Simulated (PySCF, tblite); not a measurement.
# C2H10AlGe2NO3, a small molecule taken as a stand-in for a surface group (C site with back bonds [GeH3], [GeH3], O[Al](O)O): infrared bands, NMR shifts and core binding energies

Wanted: the infrared bands, NMR shifts and core binding energies for `C=N[C]([GeH3])([GeH3])[O][Al]([OH])[OH]`.

Computed with tblite 0.8.0 and PySCF 2.14.0; each step states its level. No surroundings beyond the atoms listed, unless a continuum is named. Atoms count from 0, parts from 1.

## (1) Starting point

19 atoms, charge 0, multiplicity 1; geometry: distance geometry start.

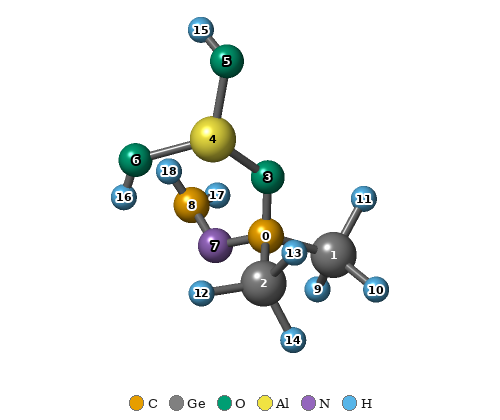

The starting geometry (carbon amber, germanium grey, oxygen teal, aluminium yellow, nitrogen purple, hydrogen blue), atoms numbered.

## (2) Geometry optimisation with GFN2-xTB

The job: settings as JSON, then the geometry in Å.

```
{"job": {"kind": "relax", "xc": "GFN2-xTB", "basis": "xTB"}, "charge": 0, "multiplicity": 1}
C     -0.051858    -1.165775     1.339487
Ge     0.717018    -2.906679     1.033988
Ge    -1.406445    -1.291272     2.697136
O      0.946150    -0.267024     1.761215
Al     0.686172     1.512425     2.199266
O      2.196080     2.461062     2.734431
O     -0.554941     2.441209     1.136592
N     -0.622044    -0.692240     0.116486
C      0.100762    -0.019697    -0.925215
H      0.231211    -3.489480    -0.261635
H      0.357442    -3.842666     2.185014
H      2.242421    -2.776901     1.003456
H     -2.460985    -0.249526     2.451677
H     -0.786226    -1.030836     4.071928
H     -2.008634    -2.670380     2.671638
H      2.530639     3.261354     2.282710
H     -1.285262     2.017176     0.673667
H      0.827473    -0.583939    -1.421598
H      0.332554     0.957952    -0.749237
```

Method: GFN2-xTB geometry optimisation, gas phase.

The run is started by

```
> OMP_NUM_THREADS=1 python cluster_run.py task.json out
```

One launch serves the whole session: the jobs run in the order shown.

Output:

```text
step      E/eV     max force
  0    -799.57808    6.399
  1    -800.60993    2.267
  2    -800.95044    8.286
  3    -801.53177    2.333
  4    -801.78763    1.369
  5    -801.95688    1.928
  6    -802.15593    1.962
  7    -802.38949    2.316
  8    -802.61778    2.174
  9    -803.04611    1.005
 10    -803.13889    0.834
 11    -803.24222    0.953
 12    -803.33002    0.886
 13    -803.39395    0.783
 14    -803.42609    0.474
 15    -803.44559    0.455
 16    -803.48015    0.714
 17    -803.52209    0.711
 18    -803.56433    0.659
 19    -803.59875    0.633
 20    -803.62683    0.587
 21    -803.65180    0.550
 22    -803.68424    0.594
 23    -803.71230    0.401
 24    -803.73165    0.355
 25    -803.74660    0.404
 26    -803.76266    0.438
 27    -803.77901    0.482
 28    -803.79868    0.380
 29    -803.82064    0.440
 30    -803.83335    0.361
 31    -803.84550    0.295
 32    -803.86274    0.298
 33    -803.88554    0.400
 34    -803.91712    0.512
 35    -803.95143    0.516
 36    -803.98282    0.497
 37    -803.99459    0.750
 38    -804.02107    0.356
 39    -804.03306    0.382
 40    -804.05938    0.425
 41    -804.09761    0.577
 42    -804.14118    0.766
 43    -804.19712    0.668
 44    -804.25634    0.592
 45    -804.28126    0.828
 46    -804.32156    0.723
 47    -804.36061    0.586
 48    -804.41140    0.480
 49    -804.43382    0.436
 50    -804.45831    0.414
 51    -804.47907    0.320
 52    -804.50252    0.346
 53    -804.53192    0.579
 54    -804.55193    0.398
 55    -804.56884    0.599
 56    -804.58351    0.305
 57    -804.59719    0.246
 58    -804.60619    0.272
 59    -804.61619    0.299
 60    -804.62440    0.214
 61    -804.63567    0.250
 62    -804.64719    0.294
 63    -804.65687    0.230
 64    -804.66272    0.334
 65    -804.66755    0.208
 66    -804.67198    0.247
 67    -804.67845    0.306
 68    -804.68591    0.203
 69    -804.69234    0.176
 70    -804.69696    0.173
 71    -804.70181    0.228
 72    -804.70622    0.205
 73    -804.71024    0.211
 74    -804.71355    0.186
 75    -804.71383    0.524
 76    -804.71840    0.137
 77    -804.72016    0.093
 78    -804.72356    0.137
 79    -804.72484    0.166
 80    -804.72711    0.150
 81    -804.72893    0.092
 82    -804.73119    0.097
 83    -804.73351    0.115
 84    -804.73595    0.116
 85    -804.73813    0.108
 86    -804.74017    0.153
 87    -804.74218    0.099
 88    -804.74426    0.171
 89    -804.74657    0.149
 90    -804.74835    0.086
 91    -804.74985    0.081
 92    -804.75126    0.075
 93    -804.75287    0.088
 94    -804.75482    0.183
 95    -804.75629    0.145
 96    -804.75867    0.226
 97    -804.76061    0.151
 98    -804.76413    0.095
 99    -804.76535    0.122
100    -804.76867    0.151
101    -804.77116    0.222
102    -804.77622    0.296
103    -804.78133    0.266
104    -804.78698    0.299
105    -804.79114    0.293
106    -804.79382    0.188
107    -804.79639    0.115
108    -804.79794    0.078
109    -804.79900    0.074
110    -804.80067    0.110
111    -804.80238    0.109
112    -804.80390    0.104
113    -804.80476    0.084
114    -804.80529    0.058
115    -804.80587    0.062
116    -804.80660    0.079
117    -804.80727    0.099
118    -804.80792    0.086
119    -804.80854    0.062
120    -804.80912    0.059
121    -804.80957    0.048
122    -804.80991    0.047
123    -804.81017    0.038
124    -804.81043    0.037
125    -804.81068    0.038
126    -804.81094    0.037
127    -804.81122    0.047
128    -804.81154    0.052
129    -804.81194    0.067
130    -804.81237    0.053
131    -804.81279    0.049
132    -804.81308    0.045
133    -804.81327    0.034
134    -804.81340    0.033
135    -804.81353    0.028
136    -804.81365    0.028
137    -804.81376    0.023
138    -804.81388    0.030
139    -804.81403    0.041
140    -804.81419    0.038
141    -804.81431    0.031
142    -804.81438    0.028
143    -804.81443    0.023
144    -804.81447    0.014
145    -804.81451    0.014
146    -804.81456    0.016
147    -804.81460    0.021
148    -804.81464    0.016
149    -804.81466    0.008
150    -804.81468    0.008
```

Wall time 4.4 s (1 thread of Arm Neoverse V2, shared host).

Step by step:

| step | energy from step 0 (eV) | largest force (eV/Å) |
| --- | --- | --- |
| 0 | 0.0000 | 6.3997 |
| 6 | -2.5779 | 1.9619 |
| 12 | -3.7519 | 0.8855 |
| 18 | -3.9863 | 0.6589 |
| 24 | -4.1536 | 0.3554 |
| 30 | -4.2553 | 0.3607 |
| 36 | -4.4047 | 0.4976 |
| 42 | -4.5631 | 0.7663 |
| 48 | -4.8333 | 0.4798 |
| 54 | -4.9738 | 0.3989 |
| 60 | -5.0463 | 0.2136 |
| 66 | -5.0939 | 0.2471 |
| 72 | -5.1281 | 0.2044 |
| 78 | -5.1455 | 0.1374 |
| 84 | -5.1579 | 0.1163 |
| 90 | -5.1703 | 0.0859 |
| 96 | -5.1806 | 0.2261 |
| 102 | -5.1981 | 0.2958 |
| 108 | -5.2199 | 0.0779 |
| 114 | -5.2272 | 0.0582 |
| 120 | -5.2310 | 0.0591 |
| 126 | -5.2329 | 0.0367 |
| 132 | -5.2350 | 0.0454 |
| 138 | -5.2358 | 0.0301 |
| 144 | -5.2364 | 0.0142 |
| 150 | -5.2366 | 0.0081 |

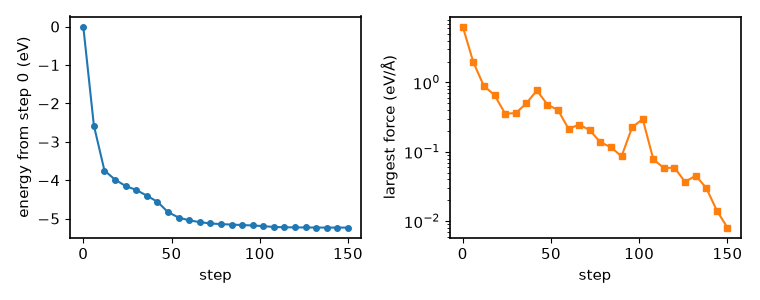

Energy and largest force along the relaxation.

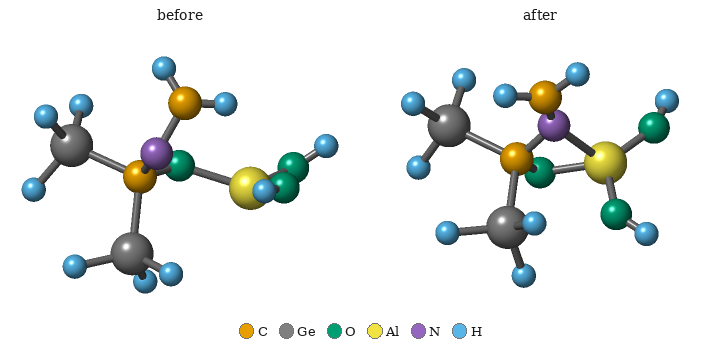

The geometry before (left) and after (right).

Close pairs (by a distance rule), those that changed most:

| bond | before (Å) | after (Å) | change (Å) |
| --- | --- | --- | --- |
| Al4–N7 | 3.303 | 2.031 | -1.272 |
| C0–Al4 | 2.908 | 2.283 | -0.625 |
| Al4–O5 | 1.862 | 1.643 | -0.219 |
| Al4–O6 | 1.879 | 1.693 | -0.186 |
| N7–C8 | 1.435 | 1.266 | -0.169 |
| O3–Al4 | 1.851 | 1.753 | -0.097 |
| C0–Ge2 | 1.922 | 2.008 | +0.087 |
| C8–H18 | 1.020 | 1.077 | +0.057 |

Bonds that formed: Al4–N7.

## (3) Infrared spectrum: GFN2-xTB

The job: settings as JSON, then the geometry in Å.

```
{"job": {"kind": "ir", "xc": "GFN2-xTB", "basis": "xTB"}, "charge": 0, "multiplicity": 1}
C      0.144264    -0.491028     0.170708
Ge     1.040228    -2.226621    -0.096730
Ge    -1.756686    -0.599971     0.809879
O      0.934209     0.012664     1.222854
Al     0.712473     1.662786     0.672886
O      1.893305     2.786198     0.468644
O     -0.910767     2.034168     0.979676
N      0.222429     0.442117    -0.874330
C     -0.160323     0.267683    -2.068515
H      0.472538    -3.063173    -1.224025
H      0.923690    -2.997785     1.173381
H      2.478532    -1.949960    -0.393809
H     -2.692532     0.141501    -0.103409
H     -1.868879    -0.214188     2.241470
H     -2.167285    -2.062553     0.710741
H      2.788298     3.047174     0.327408
H     -1.415563     2.815558     1.163218
H     -0.561105    -0.685444    -2.409871
H     -0.076827     1.080874    -2.770177
```

With the program's defaults for keys left out, this is: GFN2-xTB harmonic vibrations, gas phase.

Output:

```text
mode    cm-1     km/mol
  1      61.9      0.61
  2      88.8      1.79
  3      93.2      0.70
  4     107.3      2.63
  5     117.4      1.47
  6     131.4      1.41
  7     167.6     13.44
  8     173.6      0.41
  9     193.4     18.03
 10     229.1      1.88
 11     245.3      5.20
 12     279.4     94.78
 13     284.4     17.96
 14     306.1      6.59
 15     334.5     91.03
 16     344.1     30.41
 17     384.2     94.02
 18     439.8     49.29
 19     464.5     47.89
 20     496.0     45.95
 21     497.3      3.68
 22     533.6     56.93
 23     552.0    107.06
 24     571.6    126.74
 25     589.1     87.23
 26     675.5     48.91
 27     712.0    269.00
 28     736.9    563.56
 29     754.7     83.10
 30     798.5    105.67
 31     821.4    225.16
 32     833.8    118.19
 33     842.8     44.30
 34     872.3    129.32
 35     891.2     30.47
 36     927.2    224.98
 37    1007.6     78.65
 38    1039.0     60.50
 39    1165.3     17.81
 40    1384.6     10.50
 41    1657.0     95.41
 42    1841.6    231.85
 43    1881.0    301.90
 44    1968.6    411.35
 45    2040.9    321.97
 46    2094.2    283.37
 47    2101.5    423.42
 48    2959.8     43.57
 49    3105.2      1.18
 50    3749.1     27.75
 51    3826.1     24.84
```

Wall time 1.1 s (1 thread of Arm Neoverse V2, shared host); peak memory 0.18 GiB.

The strongest bands and the atoms that carry them:

| cm⁻¹ | km/mol | atoms |
| --- | --- | --- |
| 737 | 563.6 | H11 22 %, H10 19 %, H9 15 %, Al4 13 % |
| 1881 | 301.9 | H9 87 % |
| 1969 | 411.4 | H12 80 %, H14 14 % |
| 2041 | 322.0 | H11 67 %, H10 21 %, H9 10 % |
| 2094 | 283.4 | H10 68 %, H11 24 % |
| 2102 | 423.4 | H13 85 % |

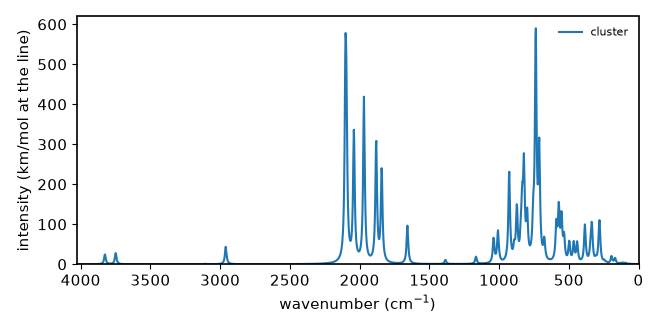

Infrared spectrum, unscaled, lines 14 cm⁻¹ wide.

(Continued in part 2 of 2.)
